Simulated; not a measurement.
# Run report: C7H17Al, geometry relaxation (part 2 of 3)

C7H17Al; RKS PBE0-D4/def2-TZVP. The geometry is a transition state displaced along its imaginary mode. The reaction was set up to form Al1–C5 and C2–C6 and to break Al1–C2 (atoms counted from 1 in the order of the input); sticks are drawn by distance alone.

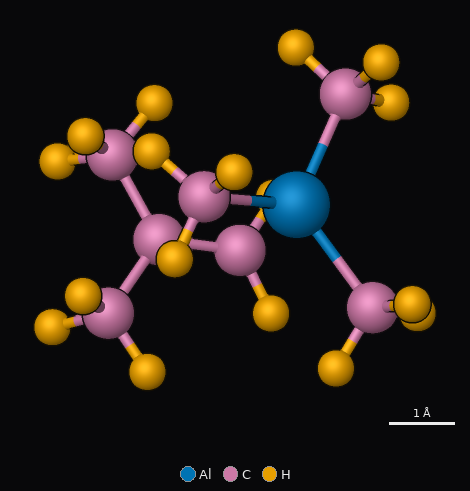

The geometry at step 9 of the log (ball-and-stick view, seen at a tilt).

**Trajectory as extended XYZ, continued**
```
25
Properties=species:S:1:pos:R:3:forces:R:3 step=2 energy=-14124.44279
Al   -0.3184   -0.8525   -0.5678    0.1191  -0.5715  -0.1493
C     1.0671   -1.1840    0.8001    0.1582   0.0608   0.1092
C     0.4153   -1.0138   -2.4086   -0.0468   0.0805   0.0685
C    -1.8625   -1.9785   -0.0246    0.0057   0.1190  -0.0678
C    -1.0278    1.3103   -0.4077   -0.2977   0.2480  -0.2896
C     0.0042    1.4238    0.4558    0.1794   0.3547   0.3285
C     1.3456    1.9033   -0.0105   -0.1473   0.0760  -0.0158
C    -0.2154    1.3625    1.9362   -0.0735   0.1998  -0.1237
H     1.5224   -2.0872    0.3811    0.1372  -0.1778   0.2171
H     0.5644   -1.4442    1.7358    0.1108  -0.1577   0.0433
H     1.8817   -0.4938    1.0412   -0.0782  -0.1318  -0.1481
H     0.8051   -2.0408   -2.4682   -0.0301   0.0686  -0.0019
H     1.2708   -0.3569   -2.6042   -0.0388  -0.0023  -0.0023
H    -0.2883   -0.8996   -3.2390   -0.0233   0.0431   0.0708
H    -2.2794   -1.6998    0.9496   -0.0113   0.0185  -0.0266
H    -1.4266   -2.9801    0.1083   -0.0510   0.0636  -0.0165
H    -2.6914   -2.0836   -0.7302    0.0237   0.0723  -0.0003
H    -2.0429    1.1815   -0.0371    0.1134  -0.0843  -0.0893
H    -0.9011    1.6090   -1.4499   -0.0544  -0.1832   0.1663
H     1.5989    1.5158   -0.9981   -0.0528   0.0486  -0.0184
H     1.2760    2.9961   -0.0789    0.1471  -0.0336  -0.0174
H     2.1501    1.6509    0.6801   -0.0874   0.0014   0.0060
H    -1.0621    0.7309    2.2071   -0.0218   0.0340  -0.0462
H    -0.4513    2.3942    2.2388    0.0528  -0.1532   0.1308
H     0.6655    1.0363    2.4909   -0.0328   0.0066  -0.1270
25
Properties=species:S:1:pos:R:3:forces:R:3 step=4 energy=-14124.72551
Al   -0.1790   -1.0255   -0.4905    0.0057  -0.1653  -0.0070
C     1.2219   -1.3781    0.8693   -0.0199  -0.2156   0.1137
C     0.4233   -0.9879   -2.3737   -0.0505  -0.1368  -0.0899
C    -1.8862   -1.9235   -0.0411   -0.0202  -0.1996  -0.1360
C    -1.0505    1.2606   -0.4428    0.3569   0.1671   0.3383
C    -0.0482    1.5161    0.4372   -0.5371   0.0084  -0.4945
C     1.2857    2.0035   -0.0336    0.0191  -0.0054  -0.0107
C    -0.2718    1.4327    1.9094    0.0177   0.0317   0.1002
H     1.6746   -2.3524    0.6078   -0.0785   0.2388   0.0309
H     0.7857   -1.5141    1.8711    0.1042   0.0804  -0.1607
H     2.0480   -0.6641    0.9492   -0.0427  -0.0570  -0.0217
H     0.7941   -2.0043   -2.5939   -0.0688   0.1956  -0.0327
H     1.2593   -0.3106   -2.5751    0.0097   0.0047   0.0221
H    -0.3649   -0.7684   -3.1090    0.1140  -0.0557   0.1672
H    -2.2979   -1.6177    0.9264    0.0149   0.0035   0.0109
H    -1.6334   -2.9976    0.0585   -0.1572   0.2791  -0.0361
H    -2.6934   -1.8452   -0.7863    0.2357   0.0001   0.1442
H    -2.0540    1.0289   -0.0984    0.0847  -0.0439   0.0129
H    -0.9222    1.4375   -1.5071    0.0409  -0.0486   0.0708
H     1.5119    1.6425   -1.0389   -0.0224   0.0521   0.0282
H     1.2938    3.1010   -0.0623   -0.0332  -0.0915   0.0538
H     2.0818    1.6864    0.6414    0.0129   0.0045  -0.0268
H    -1.1442    0.8236    2.1529    0.0081   0.0519  -0.0071
H    -0.4371    2.4411    2.3157    0.0609  -0.1050  -0.0688
H     0.6027    1.0156    2.4141   -0.0547   0.0064  -0.0009
25
Properties=species:S:1:pos:R:3:forces:R:3 step=5 energy=-14124.75453
Al   -0.1470   -1.0765   -0.4710    0.2587  -0.1170   0.2492
C     1.2736   -1.3602    0.8840    0.0763   0.1328   0.1516
C     0.4451   -0.9817   -2.3400   -0.0049  -0.0512  -0.1758
C    -1.8762   -1.8907   -0.0262   -0.2081  -0.1858  -0.0637
C    -1.0735    1.2424   -0.4603   -0.4908  -0.5010  -0.5613
C    -0.0972    1.5010    0.4033    0.7113   0.0537   0.6089
C     1.2510    1.9714   -0.0425    0.0706   0.1793  -0.0432
C    -0.3012    1.4017    1.8806   -0.0565   0.0948   0.1514
H     1.7121   -2.3548    0.7167   -0.0514   0.0822   0.0064
H     0.8949   -1.3531    1.9176    0.0696  -0.0545  -0.2093
H     2.1069   -0.6436    0.8327   -0.1265  -0.1869  -0.0071
H     0.8100   -1.9706   -2.6527   -0.0446   0.0779   0.0149
H     1.2717   -0.2839   -2.5155   -0.0519  -0.0105   0.0148
H    -0.3728   -0.7167   -3.0202    0.0786  -0.0145  -0.0184
H    -2.2821   -1.5686    0.9397    0.0210   0.0375  -0.0471
H    -1.7581   -2.9843    0.0494   -0.0094   0.1789  -0.0550
H    -2.6392   -1.7041   -0.7935    0.0307  -0.0402   0.1152
H    -2.0549    0.9314   -0.1220   -0.0658   0.1259  -0.0114
H    -0.9179    1.3336   -1.5299   -0.0645   0.1417   0.0043
H     1.4496    1.7242   -1.0890   -0.0461   0.0321   0.1001
H     1.3001    3.0647    0.0585    0.0320  -0.1206   0.0276
H     2.0452    1.5474    0.5808   -0.1072   0.0751  -0.0976
H    -1.2428    0.9042    2.1312    0.0871   0.0856  -0.0334
H    -0.3193    2.4131    2.3130    0.0294  -0.1526  -0.0270
H     0.5222    0.8537    2.3551   -0.1377   0.1375  -0.0940
25
Properties=species:S:1:pos:R:3:forces:R:3 step=6 energy=-14124.77079
Al   -0.1143   -1.1893   -0.4759   -0.0083   0.1720  -0.0076
C     1.2924   -1.4172    0.8909    0.0272  -0.0572   0.0236
C     0.4598   -1.0498   -2.3611   -0.0167   0.0105   0.1119
C    -1.8896   -1.9420   -0.0595    0.0559   0.0291  -0.0110
C    -1.0566    1.1718   -0.4454   -0.0365   0.4880   0.1111
C    -0.1133    1.5839    0.4205    0.2634  -0.5410   0.0288
C     1.2265    2.0706   -0.0389   -0.0904   0.0100   0.0497
C    -0.3080    1.4945    1.9013   -0.0016   0.0345  -0.0710
H     1.7112   -2.4209    0.7309    0.0119   0.0285   0.0434
H     0.9169   -1.4026    1.9203    0.0115  -0.0094  -0.0658
H     2.1404   -0.7257    0.8293   -0.0732  -0.0379  -0.0320
H     0.8056   -2.0292   -2.7136    0.0053   0.0421  -0.0332
H     1.2900   -0.3483   -2.4981   -0.0078  -0.0384  -0.0239
H    -0.3582   -0.7375   -3.0181    0.0330  -0.0329  -0.0202
H    -2.2515   -1.6058    0.9183   -0.0137  -0.0520  -0.0028
H    -1.8326   -3.0375   -0.0235   -0.0512   0.0508   0.0045
H    -2.6443   -1.6735   -0.8063    0.0178  -0.0492   0.0278
H    -2.0459    0.9086   -0.0899    0.0064  -0.1155  -0.0459
H    -0.9258    1.3226   -1.5113    0.0022  -0.1301  -0.0174
H     1.3725    1.9076   -1.1087   -0.0236   0.0765   0.0643
H     1.3258    3.1420    0.1766    0.0180  -0.0804  -0.0259
H     2.0258    1.5549    0.5066   -0.0888   0.0936  -0.0633
H    -1.2736    1.0538    2.1574    0.0403   0.0683  -0.0021
H    -0.2378    2.4901    2.3552   -0.0043  -0.0621  -0.0219
H     0.4844    0.8788    2.3430   -0.0767   0.1023  -0.0213
25
Properties=species:S:1:pos:R:3:forces:R:3 step=7 energy=-14124.79682
Al   -0.1209   -1.1482   -0.4705   -0.0212   0.0270  -0.0214
C     1.2869   -1.4121    0.8874    0.0297  -0.0413   0.0282
C     0.4588   -1.0317   -2.3545   -0.0179  -0.0047   0.0336
C    -1.8880   -1.9225   -0.0522    0.0250   0.0133   0.0019
C    -1.0643    1.1909   -0.4480    0.2611  -0.0175   0.2099
C    -0.0840    1.5086    0.4221   -0.2869   0.2500  -0.1609
C     1.2330    2.0462   -0.0415    0.0050  -0.1566   0.0367
C    -0.3049    1.4726    1.9002    0.0896  -0.1281  -0.0406
H     1.7010   -2.4170    0.7289   -0.0031   0.0179   0.0037
H     0.9116   -1.3971    1.9155    0.0043   0.0062  -0.0200
H     2.1356   -0.7238    0.8249   -0.0241  -0.0159  -0.0095
H     0.8210   -2.0120   -2.6880    0.0007   0.0208  -0.0054
H     1.2831   -0.3275   -2.5069    0.0085  -0.0023  -0.0080
H    -0.3534   -0.7473   -3.0316    0.0191  -0.0133   0.0051
H    -2.2570   -1.6094    0.9304   -0.0013  -0.0149   0.0031
H    -1.8153   -3.0167   -0.0246   -0.0155   0.0159  -0.0015
H    -2.6546   -1.6699   -0.7914    0.0078  -0.0107   0.0025
H    -2.0482    0.9010   -0.0956    0.0199   0.0180  -0.0407
H    -0.9220    1.3144   -1.5164   -0.0313  -0.0102   0.0257
H     1.3748    1.9056   -1.1135   -0.0074   0.0201   0.0122
H     1.2934    3.1180    0.1785   -0.0315  -0.0404   0.0184
H     2.0573    1.5627    0.4901   -0.0117   0.0371  -0.0302
H    -1.2766    1.0498    2.1570    0.0084   0.0107  -0.0043
H    -0.2439    2.4853    2.3143    0.0068  -0.0250  -0.0539
H     0.4763    0.8800    2.3853   -0.0339   0.0438   0.0154
25
Properties=species:S:1:pos:R:3:forces:R:3 step=9 energy=-14124.80344
Al   -0.1270   -1.1489   -0.4679    0.0092  -0.0034   0.0133
C     1.2727   -1.4229    0.8985    0.0005  -0.0084  -0.0067
C     0.4756   -1.0318   -2.3431    0.0038   0.0001   0.0014
C    -1.8935   -1.9351   -0.0741   -0.0001   0.0038   0.0069
C    -1.0757    1.1876   -0.4265    0.0384  -0.0410  -0.0003
C    -0.0943    1.5354    0.4223   -0.0123   0.0044   0.0294
C     1.2232    2.0495   -0.0559   -0.0465   0.0178  -0.0028
C    -0.2860    1.5014    1.9029    0.0099  -0.0093  -0.0469
H     1.6681   -2.4366    0.7512    0.0001   0.0047   0.0040
H     0.9044   -1.3856    1.9280   -0.0049   0.0066  -0.0101
H     2.1322   -0.7506    0.8190   -0.0051  -0.0090   0.0029
H     0.8623   -2.0078   -2.6615   -0.0016   0.0039   0.0024
H     1.2897   -0.3157   -2.4956   -0.0017   0.0060   0.0092
H    -0.3301   -0.7733   -3.0374    0.0011   0.0024   0.0039
H    -2.2597   -1.6703    0.9237    0.0024   0.0018  -0.0042
H    -1.8222   -3.0294   -0.0973    0.0035   0.0047  -0.0004
H    -2.6642   -1.6536   -0.7981    0.0016   0.0052  -0.0016
H    -2.0511    0.8863   -0.0627   -0.0051   0.0312   0.0011
H    -0.9533    1.2959   -1.4986   -0.0056   0.0064  -0.0012
H     1.3231    1.9755   -1.1379    0.0071   0.0009  -0.0230
H     1.3290    3.1007    0.2325    0.0008  -0.0058  -0.0027
H     2.0462    1.5086    0.4159    0.0130  -0.0110   0.0001
H    -1.2474    1.0697    2.1790   -0.0096  -0.0125   0.0156
H    -0.2347    2.5199    2.3012    0.0003   0.0040   0.0001
H     0.5125    0.9308    2.3824    0.0005  -0.0036   0.0098
25
Properties=species:S:1:pos:R:3:forces:R:3 step=10 energy=-14124.80452
Al   -0.1221   -1.1486   -0.4601   -0.0066   0.0166  -0.0020
C     1.2740   -1.4281    0.9075    0.0019  -0.0038   0.0033
C     0.4840   -1.0199   -2.3326    0.0062  -0.0145  -0.0098
C    -1.8924   -1.9263   -0.0702   -0.0056  -0.0180  -0.0024
C    -1.0826    1.1825   -0.4310   -0.0095   0.0076  -0.0104
C    -0.0980    1.5270    0.4142    0.0144   0.0256   0.0459
C     1.2157    2.0460   -0.0697   -0.0128  -0.0137  -0.0057
C    -0.2823    1.4877    1.8957    0.0069   0.0046  -0.0230
H     1.6603   -2.4465    0.7691   -0.0038   0.0039   0.0037
H     0.9036   -1.3782    1.9357    0.0000  -0.0026  -0.0070
H     2.1396   -0.7643    0.8245   -0.0017  -0.0027   0.0016
H     0.8741   -1.9927   -2.6565    0.0016   0.0066  -0.0021
H     1.2963   -0.3002   -2.4777   -0.0024   0.0019   0.0079
H    -0.3209   -0.7589   -3.0270    0.0031   0.0014   0.0043
H    -2.2585   -1.6633    0.9280    0.0026   0.0043  -0.0024
H    -1.8266   -3.0209   -0.0975   -0.0021   0.0045   0.0011
H    -2.6603   -1.6379   -0.7947    0.0057   0.0022   0.0039
H    -2.0606    0.8944   -0.0635    0.0067  -0.0097  -0.0018
H    -0.9648    1.2958   -1.5030   -0.0046  -0.0016  -0.0006
H     1.3081    1.9810   -1.1536    0.0027  -0.0004   0.0047
H     1.3237    3.0948    0.2264   -0.0049  -0.0067  -0.0007
H     2.0423    1.5011    0.3924    0.0065   0.0007  -0.0125
H    -1.2413    1.0520    2.1764    0.0080  -0.0047   0.0049
H    -0.2318    2.5055    2.2971   -0.0020  -0.0063  -0.0034
H     0.5205    0.9182    2.3699   -0.0103   0.0049   0.0026
25
Properties=species:S:1:pos:R:3:forces:R:3 step=11 energy=-14124.80509
Al   -0.1220   -1.1482   -0.4584   -0.0032   0.0059  -0.0051
C     1.2688   -1.4328    0.9133    0.0009   0.0024   0.0017
C     0.4932   -1.0150   -2.3275    0.0039  -0.0075  -0.0077
C    -1.8936   -1.9252   -0.0734   -0.0053  -0.0157  -0.0065
C    -1.0887    1.1802   -0.4266   -0.0112   0.0053  -0.0055
C    -0.1000    1.5275    0.4128    0.0136  -0.0062   0.0211
C     1.2100    2.0459   -0.0809    0.0079   0.0031  -0.0062
C    -0.2748    1.4872    1.8950    0.0014   0.0081  -0.0088
H     1.6481   -2.4543    0.7800   -0.0036   0.0001   0.0009
H     0.8952   -1.3765    1.9397   -0.0001  -0.0029   0.0024
H     2.1393   -0.7756    0.8306    0.0008   0.0014   0.0025
H     0.8903   -1.9843   -2.6530    0.0013   0.0050   0.0012
H     1.3025   -0.2903   -2.4641   -0.0015   0.0002   0.0037
H    -0.3087   -0.7549   -3.0255    0.0012   0.0023   0.0004
H    -2.2601   -1.6635    0.9248    0.0012   0.0027  -0.0009
H    -1.8307   -3.0199   -0.1037   -0.0012   0.0052   0.0014
H    -2.6595   -1.6324   -0.7982    0.0015   0.0003   0.0029
H    -2.0629    0.8869   -0.0534    0.0011  -0.0015   0.0014
H    -0.9786    1.2943   -1.4993   -0.0002  -0.0038   0.0007
H     1.2904    1.9914   -1.1668   -0.0013  -0.0003   0.0221
H     1.3245    3.0915    0.2249    0.0023  -0.0113  -0.0054
H     2.0409    1.4938    0.3663   -0.0127   0.0083  -0.0157
H    -1.2297    1.0467    2.1824    0.0086  -0.0011  -0.0008
H    -0.2271    2.5053    2.2956   -0.0035  -0.0016  -0.0006
H     0.5332    0.9222    2.3653   -0.0019   0.0017   0.0008
25
Properties=species:S:1:pos:R:3:forces:R:3 step=13 energy=-14124.80670
Al   -0.1276   -1.1520   -0.4533   -0.0016  -0.0056  -0.0106
C     1.2339   -1.4471    0.9450    0.0045  -0.0036  -0.0010
C     0.5295   -0.9916   -2.3065    0.0201   0.0123  -0.0022
C    -1.9037   -1.9387   -0.1079   -0.0028   0.0005  -0.0038
C    -1.1163    1.1681   -0.3922    0.0180   0.0045   0.0265
C    -0.1016    1.5279    0.4116    0.0008  -0.0243  -0.0264
C     1.1900    2.0442   -0.1318    0.0397   0.0009  -0.0138
C    -0.2277    1.5009    1.8990   -0.0033  -0.0169  -0.0038
H     1.6030   -2.4738    0.8218   -0.0011   0.0048  -0.0022
H     0.8408   -1.3847    1.9636   -0.0008   0.0030   0.0058
H     2.1140   -0.8006    0.8781   -0.0044   0.0020   0.0058
H     0.9558   -1.9475   -2.6347   -0.0068   0.0099   0.0101
H     1.3281   -0.2484   -2.4087   -0.0160  -0.0183  -0.0065
H    -0.2574   -0.7362   -3.0231    0.0028   0.0026   0.0036
H    -2.2800   -1.6904    0.8903   -0.0036  -0.0043  -0.0040
H    -1.8421   -3.0328   -0.1541    0.0035   0.0061   0.0002
H    -2.6609   -1.6326   -0.8362    0.0000  -0.0013   0.0015
H    -2.0752    0.8700    0.0159    0.0069   0.0071  -0.0053
H    -1.0424    1.2747   -1.4692   -0.0036  -0.0062   0.0128
H     1.2141    2.0233   -1.2231    0.0011   0.0027   0.0806
H     1.3371    3.0776    0.2030    0.0051  -0.0396  -0.0225
H     2.0359    1.4641    0.2534   -0.0705   0.0417  -0.0298
H    -1.1617    1.0393    2.2220    0.0210   0.0120  -0.0079
H    -0.1938    2.5245    2.2860   -0.0046   0.0066   0.0005
H     0.6083    0.9619    2.3511   -0.0045   0.0034  -0.0075
25
Properties=species:S:1:pos:R:3:forces:R:3 step=14 energy=-14124.80725
Al   -0.1357   -1.1521   -0.4476   -0.0076   0.0036   0.0029
C     1.1837   -1.4508    0.9922    0.0149  -0.0126   0.0156
C     0.5713   -0.9604   -2.2813    0.0275   0.0290   0.0109
C    -1.9171   -1.9585   -0.1673    0.0076   0.0130   0.0183
C    -1.1522    1.1483   -0.3362    0.0604   0.0040   0.0515
C    -0.1001    1.5237    0.4137   -0.0241  -0.0140  -0.0359
C     1.1659    2.0355   -0.1966    0.0240  -0.0489  -0.0294
C    -0.1566    1.5201    1.9078   -0.0034  -0.0683  -0.0103
H     1.5705   -2.4712    0.8659   -0.0011   0.0235   0.0070
H     0.7543   -1.4089    1.9989    0.0143   0.0047  -0.0456
H     2.0579   -0.7910    0.9670   -0.0392  -0.0263   0.0016
H     1.0047   -1.9123   -2.6122   -0.0124   0.0075   0.0052
H     1.3746   -0.2177   -2.3526   -0.0377  -0.0385  -0.0038
H    -0.1965   -0.6927   -3.0150    0.0151  -0.0048   0.0174
H    -2.3203   -1.7330    0.8268    0.0073  -0.0107  -0.0312
H    -1.8447   -3.0509   -0.2332    0.0022   0.0069  -0.0031
H    -2.6588   -1.6438   -0.9081    0.0120  -0.0009   0.0068
H    -2.0898    0.8490    0.1230    0.0719   0.0309  -0.0424
H    -1.1292    1.2381   -1.4190   -0.0141   0.0001   0.0746
H     1.1263    2.0315   -1.2889    0.0049   0.0105   0.1302
H     1.3496    3.0598    0.1482   -0.0101  -0.0471  -0.0296
H     2.0257    1.4353    0.1275   -0.1157   0.0645  -0.0324
H    -1.0626    1.0358    2.2810    0.0831   0.0515  -0.0295
H    -0.1374    2.5526    2.2736   -0.0044  -0.0173  -0.0044
H     0.7165    1.0135    2.3322   -0.0753   0.0395  -0.0444
```

The PBE0-D4/def2-TZVP run behind this (25 atoms in its input) took 93 s on one NVIDIA H100 GPU, with 5 threads of AMD EPYC 7R13. Launch command: `dft run in.yaml --threads 5 --pin off --events-out ev --progress --plain --max-ram 66560MiB --backend cuda --devices 0, --max-vram 37GiB`. The host and GPU were shared with other jobs. The program was a development build.
